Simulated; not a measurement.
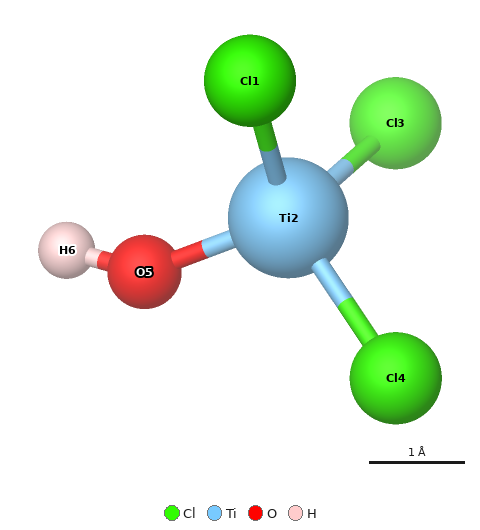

The input geometry (ball-and-stick view, seen at a tilt; atoms are numbered from 1 in the order of the input). Sticks mark near contacts.

# Geometry relaxation, with input and output: TiHCl3O (part 1 of 2)

System: TiHCl3O, SMILES Cl[Ti](Cl)(Cl)O.
Method: HF/6-31G*, RHF.

The geometry comes from this level: PBE0-D4/def2-TZVP. Figures and captions count atoms from 1; the log counts them from 0 in places.

Input:
```yaml
crystal:
  periodic: [false, false, false]
  atoms:
    - {symbol: Cl, position_ang: [-1.629250, -0.831330, 1.360800]}
    - {symbol: Ti, position_ang: [-0.080580, -0.347470, -0.093680]}
    - {symbol: Cl, position_ang: [1.757320, -1.362960, 0.488070]}
    - {symbol: Cl, position_ang: [-0.693400, -0.978720, -2.087950]}
    - {symbol: O, position_ang: [0.191890, 1.375840, -0.087440]}
    - {symbol: H, position_ang: [0.454040, 2.144630, 0.420190]}
basis:
  gaussian:
    orbitals: "6-31G*"
hamiltonian:
  xc: hf
relax:
  f_tol: 0.002
output:
  orbitals: {seedname: orbitals}
```

Run on 1 thread of Intel Xeon (Granite Rapids), 64 GiB of memory available, shared host.

Run as:
```bash
dft run run.yaml --threads 1 --pin off --max-ram 3480MiB --events-out events.jsonl --progress --plain --runs-dir runs
```

What the program printed:
```
The last accepted step is kept in runs//last_step.txt (removed where the run ends without a failure and the disk answers)
Functional definition: HF
  name "HF"
  exchange = exact_x
  correlation = 0
1151 factors; integrals over basis functions are off by at most 2.8e-4 eV
mean field evaluation 1: about -62644.6641 eV, gradient 5.7e1 eV
mean field evaluation 2: about -62644.7096 eV, gradient 5.7e1 eV
mean field evaluation 4: about -62652.9991 eV, gradient 6.1e0 eV
mean field evaluation 8: about -62653.0927 eV, gradient 8.4e-1 eV
mean field -62653.09729367 eV, -2302.4588577476 hartree, gradient 3.6e-5 eV, S^2 0.000000; 0 other end points of the search recorded, 0 dependent functions left out
the calculation of the forces begins
reference -62653.09729367 eV, -2302.4588577476 hartree; 41, 41 occupied and 69, 69 virtual orbitals, 1151 factors
relax step   1: F+E_penalty+E_count = -62653.09729367 eV  Δ(F+E_penalty+E_count) = +0.000e0 eV  max|allowed force component| = 1.325e0 eV/Å  Δτ_max = 0.0000 Å  (40 SCF iters, accepted)
these checks for a lower state are left out or cut short: starts, cluster_reference, orbital_swaps, neighbouring_geometries, increment
1151 factors; integrals over basis functions are off by at most 2.8e-4 eV
mean field evaluation 16: about -62653.0515 eV, gradient 1.4e-2 eV
mean field -62653.12224014 eV, -2302.4597745138 hartree, gradient 3.3e-5 eV, S^2 0.000000; 0 other end points of the search recorded, 0 dependent functions left out
[... from here on the field's lines of each further geometry are left out, up to the last ...]
relax step   2: F+E_penalty+E_count = -62653.12224014 eV  Δ(F+E_penalty+E_count) = -2.495e-2 eV  max|allowed force component| = 4.099e-1 eV/Å  Δτ_max = 0.0158 Å  (37 SCF iters, accepted)
relax step   3: F+E_penalty+E_count = -62653.12511203 eV  Δ(F+E_penalty+E_count) = -2.872e-3 eV  max|allowed force component| = 5.672e-2 eV/Å  Δτ_max = 0.0116 Å  (38 SCF iters, accepted)
relax step   4: F+E_penalty+E_count = -62653.12541198 eV  Δ(F+E_penalty+E_count) = -3.000e-4 eV  max|allowed force component| = 5.241e-2 eV/Å  Δτ_max = 0.0028 Å  (31 SCF iters, accepted)
relax step   5: F+E_penalty+E_count = -62653.12589800 eV  Δ(F+E_penalty+E_count) = -4.860e-4 eV  max|allowed force component| = 5.880e-2 eV/Å  Δτ_max = 0.0076 Å  (31 SCF iters, accepted)
relax step   6: F+E_penalty+E_count = -62653.12714880 eV  Δ(F+E_penalty+E_count) = -1.251e-3 eV  max|allowed force component| = 1.053e-1 eV/Å  Δτ_max = 0.0290 Å  (37 SCF iters, accepted)
relax step   7: F+E_penalty+E_count = -62653.13069918 eV  Δ(F+E_penalty+E_count) = -3.550e-3 eV  max|allowed force component| = 7.372e-2 eV/Å  Δτ_max = 0.0898 Å  (38 SCF iters, accepted)
relax step   8: F+E_penalty+E_count = -62653.13168874 eV  Δ(F+E_penalty+E_count) = -9.896e-4 eV  max|allowed force component| = 7.354e-3 eV/Å  Δτ_max = 0.0597 Å  (37 SCF iters, accepted)
relax step   9: F+E_penalty+E_count = -62653.13172017 eV  Δ(F+E_penalty+E_count) = -3.143e-5 eV  max|allowed force component| = 4.345e-2 eV/Å  Δτ_max = 0.0082 Å  (31 SCF iters, accepted)
relax step  10: F+E_penalty+E_count = -62653.13205560 eV  Δ(F+E_penalty+E_count) = -3.354e-4 eV  max|allowed force component| = 3.778e-3 eV/Å  Δτ_max = 0.0347 Å  (37 SCF iters, accepted)
relax step  11: F+E_penalty+E_count = -62653.12870563 eV  Δ(F+E_penalty+E_count) = +3.350e-3 eV  max|allowed force component| = 6.518e-1 eV/Å  Δτ_max = 0.0845 Å  (38 SCF iters, rejected (line search))
relax step  12: F+E_penalty+E_count = -62653.13217566 eV  Δ(F+E_penalty+E_count) = -1.201e-4 eV  max|allowed force component| = 3.426e-3 eV/Å  Δτ_max = 0.0229 Å  (37 SCF iters, accepted)
relax step  13: F+E_penalty+E_count = -62653.13117105 eV  Δ(F+E_penalty+E_count) = +1.005e-3 eV  max|allowed force component| = 3.740e-1 eV/Å  Δτ_max = 0.0604 Å  (37 SCF iters, rejected (line search))
relax step  14: F+E_penalty+E_count = -62653.13221561 eV  Δ(F+E_penalty+E_count) = -3.995e-5 eV  max|allowed force component| = 9.958e-3 eV/Å  Δτ_max = 0.0108 Å  (31 SCF iters, accepted)
relax step  15: F+E_penalty+E_count = -62653.13181580 eV  Δ(F+E_penalty+E_count) = +3.998e-4 eV  max|allowed force component| = 2.211e-1 eV/Å  Δτ_max = 0.0408 Å  (38 SCF iters, rejected (line search))
relax step  16: F+E_penalty+E_count = -62653.13225356 eV  Δ(F+E_penalty+E_count) = -3.795e-5 eV  max|allowed force component| = 1.191e-3 eV/Å  Δτ_max = 0.0124 Å  (31 SCF iters, accepted)
relax step  17: F+E_penalty+E_count = -62653.13224916 eV  Δ(F+E_penalty+E_count) = +4.397e-6 eV  max|allowed force component| = 5.216e-2 eV/Å  Δτ_max = 0.0244 Å  (37 SCF iters, rejected (line search))
relax step  18: F+E_penalty+E_count = -62653.13227046 eV  Δ(F+E_penalty+E_count) = -1.690e-5 eV  max|allowed force component| = 1.530e-2 eV/Å  Δτ_max = 0.0119 Å  (31 SCF iters, accepted)
relax step  19: F+E_penalty+E_count = -62653.13226795 eV  Δ(F+E_penalty+E_count) = +2.514e-6 eV  max|allowed force component| = 4.067e-2 eV/Å  Δτ_max = 0.0124 Å  (32 SCF iters, rejected (line search))
relax step  20: F+E_penalty+E_count = -62653.13228054 eV  Δ(F+E_penalty+E_count) = -1.008e-5 eV  max|allowed force component| = 1.605e-2 eV/Å  Δτ_max = 0.0059 Å  (31 SCF iters, accepted)
relax step  21: F+E_penalty+E_count = -62653.13228400 eV  Δ(F+E_penalty+E_count) = -3.459e-6 eV  max|allowed force component| = 1.815e-2 eV/Å  Δτ_max = 0.0043 Å  (31 SCF iters, accepted)
relax step  22: F+E_penalty+E_count = -62653.13228690 eV  Δ(F+E_penalty+E_count) = -2.902e-6 eV  max|allowed force component| = 1.560e-2 eV/Å  Δτ_max = 0.0039 Å  (30 SCF iters, accepted)
relax step  23: F+E_penalty+E_count = -62653.13228940 eV  Δ(F+E_penalty+E_count) = -2.498e-6 eV  max|allowed force component| = 4.990e-3 eV/Å  Δτ_max = 0.0037 Å  (30 SCF iters, accepted)
the calculation of the forces begins
reference -62653.13228956 eV, -2302.4601438229 hartree; 41, 41 occupied and 69, 69 virtual orbitals, 1151 factors
relax step  24: F+E_penalty+E_count = -62653.13228956 eV  Δ(F+E_penalty+E_count) = -1.628e-7 eV  max|allowed force component| = 1.184e-3 eV/Å  Δτ_max = 0.0017 Å  (29 SCF iters, accepted)
```

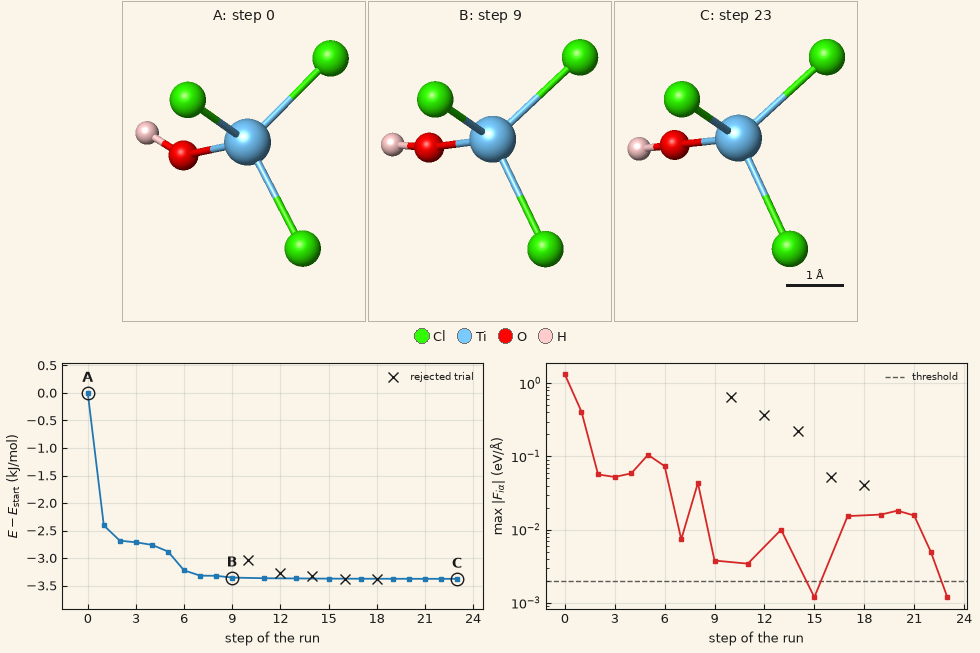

Frames of the relaxation (ball-and-stick view, seen at a tilt) above the curves, on which the letters mark them (the first geometry is step 0 here and step 1 in the log).

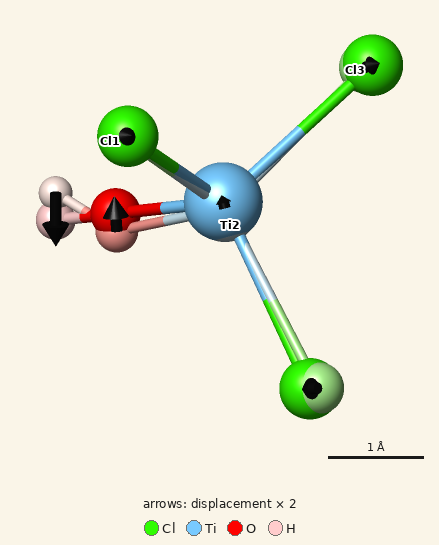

Start (faint) and end (solid) with the displacements as black arrows, magnified 2 times (ball-and-stick view, seen at a tilt). The two geometries are laid on each other by the best rigid fit. H6 moves most after the best rigid fit: 0.29 Å. Largest moves by element: H 0.29 Å, O 0.19 Å, Cl 0.13 Å, Ti 0.07 Å. Among the contacts that change: Ti2–O5 1.745 → 1.701 Å, Cl1–Ti2 2.179 → 2.200 Å, O5–H6 0.958 → 0.946 Å. Among the angles that change: Ti2–O5–H6 146.9° → 179.9°. After 23 geometry steps the energy has fallen by 3.38 kJ/mol. The largest force component goes from 1.3 to 0.0012 eV/Å. The line search rejected the trial steps at points 10, 12, 14, 16, 18 (counted from 0) and went back. (Atoms are counted from 1 in the order of the input.)

```
1151 factors; integrals over basis functions are off by at most 2.7e-4 eV
mean field -62653.13228956 eV, -2302.4601438229 hartree, gradient 2.0e-5 eV, S^2 0.000000; 1 other end points of the search recorded, 0 dependent functions left out
the calculation of the forces begins
reference -62653.13228956 eV, -2302.4601438229 hartree; 41, 41 occupied and 69, 69 virtual orbitals, 1151 factors
Total energy: -62653.13228956 eV, -2302.4601438229 hartree
Atom 0 at    -1.665973    -0.914220     1.371580 Å, force    -0.000377     0.000208    -0.000345 eV/Å
Atom 1 at    -0.061549    -0.348599    -0.023576 Å, force     0.000869     0.000158     0.000913 eV/Å
Atom 2 at     1.768756    -1.457916     0.486266 Å, force     0.000042    -0.000098    -0.000452 eV/Å
Atom 3 at    -0.670661    -0.855275    -2.076081 Å, force    -0.000130    -0.000178    -0.000018 eV/Å
Atom 4 at     0.232533     1.323117     0.089800 Å, force    -0.000203     0.001094    -0.000071 eV/Å
Atom 5 at     0.396913     2.252883     0.152002 Å, force    -0.000200    -0.001184    -0.000027 eV/Å
Dipole moment:     0.134701     0.764592     0.051321 e Å
```

Trajectory as extended XYZ (Å, eV, eV/Å), 24 frames, from step=1 to step=24:
```
6
Properties=species:S:1:pos:R:3:forces:R:3 step=1 energy=-62653.09729
Cl   -1.6293   -0.8313    1.3608   -0.2432  -0.0851   0.2202
Ti   -0.0806   -0.3475   -0.0937    0.2045   1.3250  -0.0113
Cl    1.7573   -1.3630    0.4881    0.2826  -0.1671   0.0850
Cl   -0.6934   -0.9787   -2.0880   -0.0918  -0.1098  -0.2889
O     0.1919    1.3758   -0.0874    0.0057  -0.4890   0.2937
H     0.4540    2.1446    0.4202   -0.1577  -0.4739  -0.2987
6
Properties=species:S:1:pos:R:3:forces:R:3 step=2 energy=-62653.12224
Cl   -1.6414   -0.8275    1.3699   -0.0057   0.0069   0.0103
Ti   -0.0784   -0.3334   -0.0935    0.0572   0.4099  -0.0279
Cl    1.7729   -1.3631    0.4902    0.0116   0.0041   0.0059
Cl   -0.6969   -0.9801   -2.1003   -0.0015   0.0034  -0.0078
O     0.1920    1.3716   -0.0857   -0.0438  -0.3984   0.0691
H     0.4519    2.1324    0.4193   -0.0179  -0.0259  -0.0496
6
Properties=species:S:1:pos:R:3:forces:R:3 step=3 energy=-62653.12511
Cl   -1.6410   -0.8193    1.3720   -0.0140   0.0009   0.0142
Ti   -0.0785   -0.3312   -0.0953   -0.0159  -0.0567  -0.0236
Cl    1.7759   -1.3554    0.4916    0.0187  -0.0041   0.0058
Cl   -0.6970   -0.9757   -2.1035   -0.0057  -0.0006  -0.0217
O     0.1906    1.3603   -0.0838    0.0164   0.0128   0.0506
H     0.4500    2.1213    0.4190    0.0005   0.0478  -0.0252
6
Properties=species:S:1:pos:R:3:forces:R:3 step=4 energy=-62653.12541
Cl   -1.6423   -0.8187    1.3736    0.0022  -0.0001  -0.0029
Ti   -0.0788   -0.3332   -0.0953   -0.0065  -0.0100  -0.0177
Cl    1.7779   -1.3552    0.4923   -0.0033   0.0006  -0.0015
Cl   -0.6974   -0.9743   -2.1059    0.0007   0.0016   0.0018
O     0.1908    1.3590   -0.0824    0.0111  -0.0214   0.0524
H     0.4498    2.1224    0.4176   -0.0043   0.0293  -0.0321
6
Properties=species:S:1:pos:R:3:forces:R:3 step=5 energy=-62653.12590
Cl   -1.6437   -0.8201    1.3750    0.0134  -0.0022  -0.0154
Ti   -0.0789   -0.3357   -0.0939    0.0016   0.0325  -0.0133
Cl    1.7793   -1.3572    0.4929   -0.0191   0.0028  -0.0070
Cl   -0.6973   -0.9711   -2.1075    0.0054   0.0016   0.0200
O     0.1916    1.3567   -0.0784    0.0107  -0.0354   0.0588
H     0.4490    2.1274    0.4119   -0.0119   0.0006  -0.0432
```

Timing: the run behind this (6 atoms in its input) needed 72 s (wall time) on one thread of Intel Xeon 6975P-C (Granite Rapids). The machine was shared, so the time is rough. The program was a development build.
